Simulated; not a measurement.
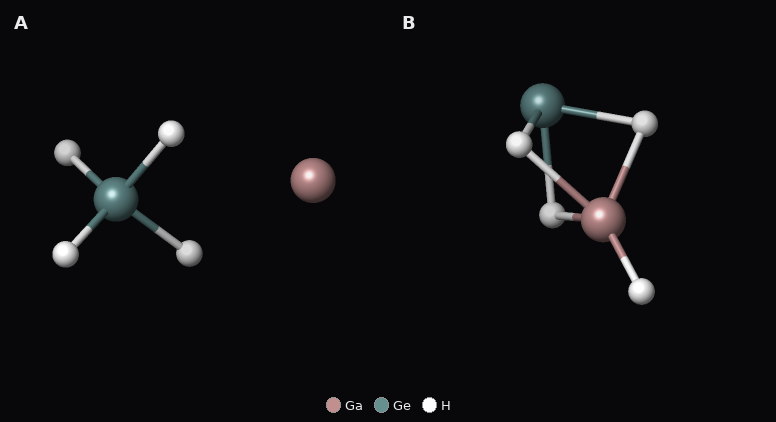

2 stationary structures of one formula. State: charge +1, singlet. Geometries: PBE0-D4/def2-TZVP. Electronic energies: RHF-CCSD(T) (frozen core)/def2-TZVPP, without zero-point energy. No frequency run is at hand to confirm each as a minimum.

### Which structure is the most stable?

A is lowest; B lies 18.8 kcal/mol above it.

Give E(B) − E(A) in kcal/mol at these levels too: ωB97M-V/def2-TZVPP; PBE0-D4/def2-TZVPP; RHF-CCSD(T) (frozen core)/def2-TZVPP; B3LYP-D4/def2-TZVPP; PBE0-D4/def2-TZVP; r2SCAN-D4/def2-TZVPP; PBE-D4/def2-TZVPP.

```json
{"level": "ωB97M-V/def2-TZVPP", "E(B) − E(A) (kcal/mol)": "+20.0"}
{"level": "PBE0-D4/def2-TZVPP", "E(B) − E(A) (kcal/mol)": "+17.0"}
{"level": "RHF-CCSD(T) (frozen core)/def2-TZVPP", "E(B) − E(A) (kcal/mol)": "+18.8"}
{"level": "B3LYP-D4/def2-TZVPP", "E(B) − E(A) (kcal/mol)": "+22.5"}
{"level": "PBE0-D4/def2-TZVP", "E(B) − E(A) (kcal/mol)": "+17.0"}
{"level": "r2SCAN-D4/def2-TZVPP", "E(B) − E(A) (kcal/mol)": "+13.1"}
{"level": "PBE-D4/def2-TZVPP", "E(B) − E(A) (kcal/mol)": "+15.5"}
```

Run times: 14 timed runs behind this (inputs of 6 atoms) took 1.5 to 27 s of wall time each (median 3.5 s), on 2 threads of Arm Neoverse V1. Among them: PBE-D4/def2-TZVPP (2 runs), 1.5 to 1.7 s each; CCSD(T)/def2-TZVPP (2 runs), 26 to 27 s each. This isn't a like-for-like benchmark. The hosts were shared, so the times are rough. The program was a development build.
